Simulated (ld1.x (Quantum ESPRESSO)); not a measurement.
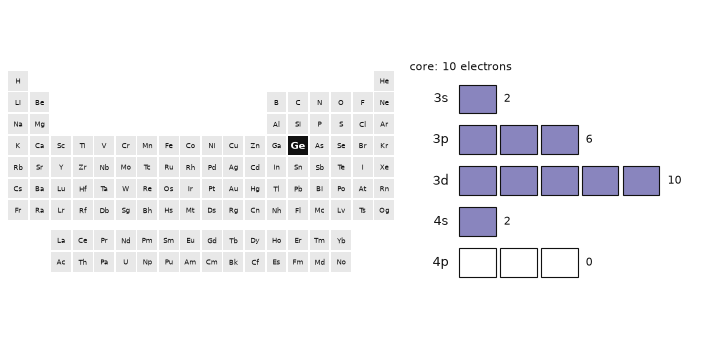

Left, the place of germanium in the periodic table; right, the valence shells of the reference configuration: a box for each of the 2l + 1 orbitals, shaded by the share of the shell that is filled, with the electron count at the right.

## Pseudopotential generation: Ge (part 1 of 2)

System: germanium (Ge, Z = 32), core [Ne], reference valence 3s2 3p6 3d10 4s2 4p0 (an ion of charge +2), valence charge 22.
Method: PAW potential, PW91, fully relativistic, made with ld1.x (Quantum ESPRESSO) 7.5.

Input file:
```
 &input
   title='Ge', zed=32., rel=2, dft='PW91', iswitch=3,
   config='[Ar] 3d10 4s2 4p0', rel_dist='average',
   nld=5, rlderiv=1.50, eminld=-16.0, emaxld=5.0, deld=0.04
 /
 &inputp
   pseudotype=3, lpaw=.true., tm=.true., lloc=-1, rcloc=0.80,
   nlcc=.true., rcore=0.35,
   which_augfun='BESSEL', rmatch_augfun=0.60,
   file_pseudopw='Ge.UPF', file_wfcaegen='ae.wfc', file_wfcncgen='nc.wfc', file_beta='beta', file_chi='chi', file_wfcusgen='us.wfc'
 /
6
3S  1  0   2.00   0.00  0.95  1.05  0.0
4S  2  0   2.00   0.00  0.95  1.05  0.0
3P  2  1   6.00   0.00  1.05  1.35  0.0
4P  3  1   0.00   0.00  1.05  1.35  0.0
3D  3  2  10.00   0.00  0.55  0.70  0.0
3D  3  2   0.00  -3.15  0.55  0.70  0.0
 &test
   configts(1)='3s2 3p6 3d10 4s2 4p0'
 /
```

Input of the test run:
```
 &input
   title='Ge', zed=32., rel=2, dft='PW91', iswitch=2,
   config='[Ar] 3d10 4s2 4p0', rel_dist='average'
 /
 &test
   file_pseudo='Ge.UPF', nconf=8,
   configts(1)='3s2 3p6 3d10 4s2 4p0',
   configts(2)='3s2 3p6 3d10 4s2 4p2',
   configts(3)='3s2 3p6 3d10 4s2 4p1',
   configts(4)='3s2 3p6 3d10 4s1 4p0',
   configts(5)='3s2 3p6 3d10 4s2 4p1.5',
   configts(6)='3s2 3p6 3d10 4s0 4p0',
   configts(7)='3s1 3p6 3d10 4s2 4p2',
   configts(8)='3s2 3p6 3d9 4s2 4p3'
 /
```

Hardware: 1 CPU thread, shared host.

Run as:
```bash
ld1.x < Ge.in > Ge.out
```

Output:
```
     Program LD1 v.7.5
     --------------------------- All-electron run ----------------------------

     Ge
     dirac relativistic calculation

     atomic number is 32.00
     dft =PW91   lsd =0 sic =0 latt =0  beta=0.20 tr2=1.0E-14
     Exchange-correlation= PW91
                           (   1   4   2   2   0   0   0)
     mesh =1207 r(mesh) = 100.41023 a.u. xmin = -7.00 dx = 0.01250
     1 Ry =  13.60569312 eV, c = 137.03599908

     n l j   nl                  e(Ry)          e(Ha)          e(eV)
     Spin orbit split results
     1 0 0.5 1S 1( 2.00)      -807.0336      -403.5168    -10980.2513
     2 0 0.5 2S 1( 2.00)      -102.2777       -51.1388     -1391.5587
     2 1 0.5 2P 1( 2.00)       -91.1556       -45.5778     -1240.2349
     2 1 1.5 2P 1( 4.00)       -88.8111       -44.4056     -1208.3366
     3 0 0.5 3S 1( 2.00)       -13.8489        -6.9245      -188.4240
     3 1 0.5 3P 1( 2.00)       -10.1811        -5.0906      -138.5215
     3 1 1.5 3P 1( 4.00)        -9.8663        -4.9332      -134.2381
     3 2 1.5 3D 1( 4.00)        -3.6504        -1.8252       -49.6662
     3 2 2.5 3D 1( 6.00)        -3.6071        -1.8036       -49.0777
     4 0 0.5 4S 1( 2.00)        -2.1580        -1.0790       -29.3616
     4 1 0.5 4P 1( 0.00)        -1.4781        -0.7391       -20.1109
     4 1 1.5 4P 1( 0.00)        -1.4555        -0.7277       -19.8030
     Averaged results
     1 0     1S 1( 2.00)      -807.0336      -403.5168    -10980.2513
     2 0     2S 1( 2.00)      -102.2777       -51.1388     -1391.5587
     2 1     2P 1( 6.00)       -89.5926       -44.7963     -1218.9694
     3 0     3S 1( 2.00)       -13.8489        -6.9245      -188.4240
     3 1     3P 1( 6.00)        -9.9713        -4.9856      -135.6659
     3 2     3D 1(10.00)        -3.6244        -1.8122       -49.3131
     4 0     4S 1( 2.00)        -2.1580        -1.0790       -29.3616
     4 1     4P 1( 0.00)        -1.4630        -0.7315       -19.9056

     final scf error:  5.9E-15 reached in  30 iterations

     Etot =   -4197.123164 Ry,   -2098.561582 Ha,  -57104.769767 eV

     Ekin =    4286.116470 Ry,    2143.058235 Ha,   58315.585382 eV
     Encl =  -10084.635947 Ry,   -5042.317974 Ha, -137208.461952 eV
     Eh   =    1760.549858 Ry,     880.274929 Ha,   23953.501091 eV
     Exc  =    -159.153545 Ry,     -79.576772 Ha,   -2165.394288 eV

     normalization and overlap integrals

     s(1S/1S) =  1.000000  <r> =   0.0470  <r2> =    0.0030  r(max) =   0.0309
     s(2S/2S) =  1.000000  <r> =   0.2098  <r2> =    0.0520  r(max) =   0.1754
     s(2P/2P) =  1.000000  <r> =   0.1812  <r2> =    0.0403  r(max) =   0.1401
     s(2P/2P) =  1.000000  <r> =   0.1848  <r2> =    0.0418  r(max) =   0.1418
     s(3S/3S) =  1.000000  <r> =   0.6241  <r2> =    0.4495  r(max) =   0.5402
     s(3P/3P) =  1.000000  <r> =   0.6396  <r2> =    0.4818  r(max) =   0.5402
     s(3P/3P) =  1.000000  <r> =   0.6503  <r2> =    0.4980  r(max) =   0.5470
     s(3D/3D) =  1.000000  <r> =   0.7285  <r2> =    0.6775  r(max) =   0.5012
     s(3D/3D) =  1.000000  <r> =   0.7336  <r2> =    0.6872  r(max) =   0.5075
     s(4S/4S) =  1.000000  <r> =   1.9392  <r2> =    4.2818  r(max) =   1.6641
     s(4P/4P) =  1.000000  <r> =   2.3129  <r2> =    6.1366  r(max) =   1.9577
     s(4P/4P) =  1.000000  <r> =   2.3439  <r2> =    6.2989  r(max) =   1.9823

     ------------------------ End of All-electron run ------------------------

     --------------------- Generating PAW atomic setup --------------------

      Generating local potential from pseudized AE potential:
      Matching radius rcloc =   0.8000

      Local pseudo, rcloc= 0.806 Estimated cut-off energy=    37.17 Ry

      Computing core charge for nlcc:

       r > 0.35 : true rho core
       r < 0.35 : rho core = a sin(br)/r    a=  41.35  b=   7.65

      Integrated core pseudo-charge :   2.43

     Fully relativistic calculation: |psi|^2

     Wfc 3S LC norm =  0.99940497 SC norm =  0.00059487 missing  0.00000016
     Speed at rcutus      1.309 a.u.,  v/c =  0.009555,  (v/c)^2 = -0.00009131

     Wfc 4S LC norm =  0.99992061 SC norm =  0.00007137 missing  0.00000802
     Speed at rcutus      1.124 a.u.,  v/c =  0.008201,  (v/c)^2 =  0.00006726

     Wfc 3P LC norm =  0.99945523 SC norm =  0.00054463 missing  0.00000015
     Speed at rcutus      0.626 a.u.,  v/c =  0.004565,  (v/c)^2 = -0.00002084

     Wfc 3P LC norm =  0.99946926 SC norm =  0.00053025 missing  0.00000049
     Speed at rcutus      0.637 a.u.,  v/c =  0.004650,  (v/c)^2 = -0.00002163

     Wfc 4P LC norm =  0.99994353 SC norm =  0.00005492 missing  0.00000155
     Speed at rcutus      1.060 a.u.,  v/c =  0.007738,  (v/c)^2 =  0.00005988

     Wfc 4P LC norm =  0.99994473 SC norm =  0.00004248 missing  0.00001279
     Speed at rcutus      1.032 a.u.,  v/c =  0.007532,  (v/c)^2 =  0.00005673

     Wfc 3D LC norm =  0.99959822 SC norm =  0.00040168 missing  0.00000010
     Speed at rcutus      3.977 a.u.,  v/c =  0.029023,  (v/c)^2 =  0.00084234

     Wfc 3D LC norm =  0.99960230 SC norm =  0.00039462 missing  0.00000308
     Speed at rcutus      3.983 a.u.,  v/c =  0.029068,  (v/c)^2 =  0.00084497
      Wfc-us  3S rcutus= 1.061  Estimated cut-off energy=    48.47 Ry
      Wfc-us  4S rcutus= 1.061  Estimated cut-off energy=    99.72 Ry
      Wfc-us  3P rcutus= 1.362  Estimated cut-off energy=    47.39 Ry
      Wfc-us  3P rcutus= 1.362  Estimated cut-off energy=    47.26 Ry
      Wfc-us  4P rcutus= 1.362  Estimated cut-off energy=    36.87 Ry
      Wfc-us  4P rcutus= 1.362  Estimated cut-off energy=    36.67 Ry
      Wfc-us  3D rcutus= 0.694  Estimated cut-off energy=   235.73 Ry
      Wfc-us  3D rcutus= 0.694  Estimated cut-off energy=   235.63 Ry
      Wfc-us  3D rcutus= 0.694  Estimated cut-off energy=   237.37 Ry
      Wfc-us  3D rcutus= 0.694  Estimated cut-off energy=   237.10 Ry

     Required augmentation: BESSEL   radius:    0.600000
     Suggested rho cutoff for augmentation: 271.64 Ry

     Estimated PAW energy = -691.237466 Ryd

     The PAW screened D coefficients
    15.33581    10.93902     0.00000     0.00000     0.00000     0.00000
     0.00000     0.00000     0.00000     0.00000
    10.93902     5.85727     0.00000     0.00000     0.00000     0.00000
     0.00000     0.00000     0.00000     0.00000
     0.00000     0.00000    -7.04084     0.00000    -1.29804     0.00000
     0.00000     0.00000     0.00000     0.00000
     0.00000     0.00000     0.00000    -6.55682     0.00000    -1.25344
     0.00000     0.00000     0.00000     0.00000
     0.00000     0.00000    -1.29804     0.00000     0.21552     0.00000
     0.00000     0.00000     0.00000     0.00000
     0.00000     0.00000     0.00000    -1.25344     0.00000     0.18234
     0.00000     0.00000     0.00000     0.00000
     0.00000     0.00000     0.00000     0.00000     0.00000     0.00000
    -5.63326     0.00000    -3.79389     0.00000
     0.00000     0.00000     0.00000     0.00000     0.00000     0.00000
     0.00000    -5.54124     0.00000    -3.74737
     0.00000     0.00000     0.00000     0.00000     0.00000     0.00000
    -3.79389     0.00000    -2.55467     0.00000
     0.00000     0.00000     0.00000     0.00000     0.00000     0.00000
     0.00000    -3.74737     0.00000    -2.53386

     The PAW descreened D coefficients (US)
     5.83715    -1.93961     0.00000     0.00000     0.00000     0.00000
     0.00000     0.00000     0.00000     0.00000
    -1.93961    -3.04209     0.00000     0.00000     0.00000     0.00000
     0.00000     0.00000     0.00000     0.00000
     0.00000     0.00000    30.16523     0.00000     8.78289     0.00000
     0.00000     0.00000     0.00000     0.00000
     0.00000     0.00000     0.00000    29.43519     0.00000     8.71167
     0.00000     0.00000     0.00000     0.00000
     0.00000     0.00000     8.78289     0.00000     1.50840     0.00000
     0.00000     0.00000     0.00000     0.00000
     0.00000     0.00000     0.00000     8.71167     0.00000     1.58658
     0.00000     0.00000     0.00000     0.00000
     0.00000     0.00000     0.00000     0.00000     0.00000     0.00000
     1.40373     0.00000     1.00289     0.00000
     0.00000     0.00000     0.00000     0.00000     0.00000     0.00000
     0.00000     1.35109     0.00000     0.96532
     0.00000     0.00000     0.00000     0.00000     0.00000     0.00000
     1.00289     0.00000     0.71544     0.00000
     0.00000     0.00000     0.00000     0.00000     0.00000     0.00000
     0.00000     0.96532     0.00000     0.68847

     ------------------- End of pseudopotential generation -------------------

     --------------------------- All-electron run ----------------------------

     Ge
     dirac relativistic calculation

     atomic number is 32.00
     dft = SLA  PW   GGX  GGC   lsd =0 sic =0 latt =0  beta=0.20 tr2=1.0E-14
     Exchange-correlation=  SLA  PW   GGX  GGC
                           (   1   4   2   2   0   0   0)
     mesh =1207 r(mesh) = 100.41023 a.u. xmin = -7.00 dx = 0.01250
     1 Ry =  13.60569312 eV, c = 137.03599908

     n l j   nl                  e(Ry)          e(Ha)          e(eV)
     Spin orbit split results
     1 0 0.5 1S 1( 2.00)      -807.0336      -403.5168    -10980.2513
     2 0 0.5 2S 1( 2.00)      -102.2777       -51.1388     -1391.5587
     2 1 0.5 2P 1( 2.00)       -91.1556       -45.5778     -1240.2349
     2 1 1.5 2P 1( 4.00)       -88.8111       -44.4056     -1208.3366
     3 0 0.5 3S 1( 2.00)       -13.8489        -6.9245      -188.4240
     3 1 0.5 3P 1( 2.00)       -10.1811        -5.0906      -138.5215
     3 1 1.5 3P 1( 4.00)        -9.8663        -4.9332      -134.2381
     3 2 1.5 3D 1( 4.00)        -3.6504        -1.8252       -49.6662
     3 2 2.5 3D 1( 6.00)        -3.6071        -1.8036       -49.0777
     4 0 0.5 4S 1( 2.00)        -2.1580        -1.0790       -29.3616
     4 1 0.5 4P 1( 0.00)        -1.4781        -0.7391       -20.1109
     4 1 1.5 4P 1( 0.00)        -1.4555        -0.7277       -19.8030
     Averaged results
     1 0     1S 1( 2.00)      -807.0336      -403.5168    -10980.2513
     2 0     2S 1( 2.00)      -102.2777       -51.1388     -1391.5587
     2 1     2P 1( 6.00)       -89.5926       -44.7963     -1218.9694
     3 0     3S 1( 2.00)       -13.8489        -6.9245      -188.4240
     3 1     3P 1( 6.00)        -9.9713        -4.9856      -135.6659
     3 2     3D 1(10.00)        -3.6244        -1.8122       -49.3131
     4 0     4S 1( 2.00)        -2.1580        -1.0790       -29.3616
     4 1     4P 1( 0.00)        -1.4630        -0.7315       -19.9056

     final scf error:  5.9E-15 reached in  30 iterations

     Etot =   -4197.123164 Ry,   -2098.561582 Ha,  -57104.769767 eV

     Ekin =    4286.116470 Ry,    2143.058235 Ha,   58315.585382 eV
     Encl =  -10084.635947 Ry,   -5042.317974 Ha, -137208.461952 eV
     Eh   =    1760.549858 Ry,     880.274929 Ha,   23953.501091 eV
     Exc  =    -159.153545 Ry,     -79.576772 Ha,   -2165.394288 eV

     normalization and overlap integrals

     s(1S/1S) =  1.000000  <r> =   0.0470  <r2> =    0.0030  r(max) =   0.0309
     s(2S/2S) =  1.000000  <r> =   0.2098  <r2> =    0.0520  r(max) =   0.1754
     s(2P/2P) =  1.000000  <r> =   0.1812  <r2> =    0.0403  r(max) =   0.1401
     s(2P/2P) =  1.000000  <r> =   0.1848  <r2> =    0.0418  r(max) =   0.1418
     s(3S/3S) =  1.000000  <r> =   0.6241  <r2> =    0.4495  r(max) =   0.5402
     s(3P/3P) =  1.000000  <r> =   0.6396  <r2> =    0.4818  r(max) =   0.5402
     s(3P/3P) =  1.000000  <r> =   0.6503  <r2> =    0.4980  r(max) =   0.5470
     s(3D/3D) =  1.000000  <r> =   0.7285  <r2> =    0.6775  r(max) =   0.5012
     s(3D/3D) =  1.000000  <r> =   0.7336  <r2> =    0.6872  r(max) =   0.5075
     s(4S/4S) =  1.000000  <r> =   1.9392  <r2> =    4.2818  r(max) =   1.6641
     s(4P/4P) =  1.000000  <r> =   2.3129  <r2> =    6.1366  r(max) =   1.9577
     s(4P/4P) =  1.000000  <r> =   2.3439  <r2> =    6.2989  r(max) =   1.9823

     ------------------------ End of All-electron run ------------------------

     Computing logarithmic derivative in   1.49636
     Computing logarithmic derivative in   1.49636
     Computing the partial wave expansion
     R is outside the sphere for l=    0 j= 0.50
     R is outside the sphere for l=    0 j= 0.50
     R is outside the sphere for l=    1 j= 0.50
     R is outside the sphere for l=    1 j= 0.50
     R is outside the sphere for l=    1 j= 1.50
     R is outside the sphere for l=    1 j= 1.50
     R is outside the sphere for l=    2 j= 1.50
     R is outside the sphere for l=    2 j= 1.50
     R is outside the sphere for l=    2 j= 2.50
     R is outside the sphere for l=    2 j= 2.50

     ---------------------- Testing the pseudopotential ----------------------

     Ge
     dirac relativistic calculation

     atomic number is 32.00   valence charge is 22.00
     dft = SLA  PW   GGX  GGC   lsd =0 sic =0 latt =0  beta=0.20 tr2=1.0E-14
     mesh =1207 r(mesh) = 100.41023 xmin = -7.00 dx = 0.01250

     n l  j  nl             e AE (Ry)       e PS (Ry)    De AE-PS (Ry)
     1 0 0.5 3S   1( 2.00)      -13.84891      -13.84894        0.00003
     2 1 0.5 3P   1( 2.00)      -10.18114      -10.18118        0.00004
     2 1 1.5 3P   1( 4.00)       -9.86632       -9.86636        0.00004
     3 2 1.5 3D   1( 4.00)       -3.65040       -3.65033       -0.00006
     3 2 2.5 3D   1( 6.00)       -3.60715       -3.60732        0.00017
     2 0 0.5 4S   1( 2.00)       -2.15804       -2.15803       -0.00001
     3 1 0.5 4P   1( 0.00)       -1.47812       -1.47810       -0.00002
     3 1 1.5 4P   1( 0.00)       -1.45549       -1.45550        0.00000

     eps = 6.4E-15  iter =  8

     Etot =   -4197.123164 Ry,   -2098.561582 Ha,  -57104.769767 eV
     Etotps =  -691.237756 Ry,    -345.618878 Ha,   -9404.768777 eV

     Ekin =     648.511394 Ry,     324.255697 Ha,    8823.447013 eV
     Encl =   -1654.528163 Ry,    -827.264081 Ha,  -22511.002447 eV
     Ehrt =     473.932552 Ry,     236.966276 Ha,    6448.180858 eV
     Ecxc =    -159.153538 Ry,     -79.576769 Ha,   -2165.394202 eV
     (Ecc =      -8.698055 Ry,      -4.349027 Ha,    -118.343062 eV)

     ---------------------- End of pseudopotential test ----------------------
```

Output of the test run (extracts):
```
     ---------------------- Testing the pseudopotential ----------------------

     Ge
     dirac relativistic calculation

     atomic number is 32.00   valence charge is 22.00
     dft =SLA  PW   GGX  GGC   lsd =0 sic =0 latt =0  beta=0.20 tr2=1.0E-14
     mesh =1207 r(mesh) = 100.41023 xmin = -7.00 dx = 0.01250

     n l  j  nl             e AE (Ry)       e PS (Ry)    De AE-PS (Ry)
     1 0 0.5 3S   1( 2.00)      -13.84891      -13.84894        0.00003
     2 1 0.5 3P   1( 2.00)      -10.18114      -10.18118        0.00004
     2 1 1.5 3P   1( 4.00)       -9.86632       -9.86636        0.00004
     3 2 1.5 3D   1( 4.00)       -3.65040       -3.65033       -0.00006
     3 2 2.5 3D   1( 6.00)       -3.60715       -3.60732        0.00017
     2 0 0.5 4S   1( 2.00)       -2.15804       -2.15803       -0.00001
     3 1 0.5 4P   1( 0.00)       -1.47812       -1.47810       -0.00002
     3 1 1.5 4P   1( 0.00)       -1.45549       -1.45550        0.00000

     eps = 2.5E-15  iter =  8

     Etot =   -4197.123164 Ry,   -2098.561582 Ha,  -57104.769768 eV
     Etotps =  -691.237753 Ry,    -345.618877 Ha,   -9404.768743 eV

     Ekin =     648.511397 Ry,     324.255698 Ha,    8823.447054 eV
     Encl =   -1654.528163 Ry,    -827.264081 Ha,  -22511.002445 eV
     Ehrt =     473.932551 Ry,     236.966276 Ha,    6448.180850 eV
     Ecxc =    -159.153538 Ry,     -79.576769 Ha,   -2165.394201 eV
     (Ecc =      -8.698055 Ry,      -4.349027 Ha,    -118.343062 eV)

     ---------------------- End of pseudopotential test ----------------------

     ---------------------- Testing the pseudopotential ----------------------

     Ge
     dirac relativistic calculation

     atomic number is 32.00   valence charge is 22.00
     dft =SLA  PW   GGX  GGC   lsd =0 sic =0 latt =0  beta=0.20 tr2=1.0E-14
     mesh =1207 r(mesh) = 100.41023 xmin = -7.00 dx = 0.01250

     n l  j  nl             e AE (Ry)       e PS (Ry)    De AE-PS (Ry)
     1 0 0.5 3S   1( 2.00)      -12.37893      -12.37899        0.00005
     2 1 0.5 3P   1( 2.00)       -8.71119       -8.71135        0.00016
     2 1 1.5 3P   1( 4.00)       -8.39640       -8.39656        0.00016
     3 2 1.5 3D   1( 4.00)       -2.18552       -2.18555        0.00003
     3 2 2.5 3D   1( 6.00)       -2.14248       -2.14274        0.00026
     2 0 0.5 4S   1( 2.00)       -0.86742       -0.86744        0.00002
     3 1 0.5 4P   1( 0.67)       -0.29898       -0.29902        0.00003
     3 1 1.5 4P   1( 1.33)       -0.28510       -0.28514        0.00005

     eps = 1.0E-14  iter = 11

     Etot =   -4198.815959 Ry,   -2099.407980 Ha,  -57127.801420 eV
     Etotps =  -692.930663 Ry,    -346.465332 Ha,   -9427.801960 eV
     dEtot_ae =      -1.692795 Ry
     dEtot_ps =      -1.692910 Ry,   Delta E=       0.000115 Ry

     Ekin =     650.248109 Ry,     325.124055 Ha,    8847.076230 eV
     Encl =   -1687.380547 Ry,    -843.690274 Ha,  -22957.981905 eV
     Ehrt =     504.329476 Ry,     252.164738 Ha,    6861.752082 eV
     Ecxc =    -160.127701 Ry,     -80.063851 Ha,   -2178.648367 eV
     (Ecc =      -8.698055 Ry,      -4.349027 Ha,    -118.343062 eV)

     ---------------------- End of pseudopotential test ----------------------

     ---------------------- Testing the pseudopotential ----------------------

     Ge
     dirac relativistic calculation

     atomic number is 32.00   valence charge is 22.00
     dft =SLA  PW   GGX  GGC   lsd =0 sic =0 latt =0  beta=0.20 tr2=1.0E-14
     mesh =1207 r(mesh) = 100.41023 xmin = -7.00 dx = 0.01250

     n l  j  nl             e AE (Ry)       e PS (Ry)    De AE-PS (Ry)
     1 0 0.5 3S   1( 2.00)      -13.04424      -13.04425        0.00001
     2 1 0.5 3P   1( 2.00)       -9.37654       -9.37662        0.00008
     2 1 1.5 3P   1( 4.00)       -9.06175       -9.06183        0.00008
     3 2 1.5 3D   1( 4.00)       -2.84945       -2.84942       -0.00004
     3 2 2.5 3D   1( 6.00)       -2.80635       -2.80654        0.00019
     2 0 0.5 4S   1( 2.00)       -1.46657       -1.46658        0.00001
     3 1 0.5 4P   1( 0.33)       -0.84367       -0.84369        0.00002
     3 1 1.5 4P   1( 0.67)       -0.82559       -0.82563        0.00004

     eps = 8.6E-15  iter = 10

     Etot =   -4198.264396 Ry,   -2099.132198 Ha,  -57120.297021 eV
     Etotps =  -692.379043 Ry,    -346.189522 Ha,   -9420.296789 eV
     dEtot_ae =      -1.141232 Ry
     dEtot_ps =      -1.141290 Ry,   Delta E=       0.000058 Ry

     Ekin =     649.699960 Ry,     324.849980 Ha,    8839.618272 eV
     Encl =   -1672.628422 Ry,    -836.314211 Ha,  -22757.269014 eV
     Ehrt =     490.230636 Ry,     245.115318 Ha,    6669.927594 eV
     Ecxc =    -159.681217 Ry,     -79.840609 Ha,   -2172.573641 eV
     (Ecc =      -8.698055 Ry,      -4.349027 Ha,    -118.343062 eV)

     ---------------------- End of pseudopotential test ----------------------
```

(Continued in part 2.) Outcome of the run: generated.

The run behind this needed 2.6 s on one thread (processor not recorded).
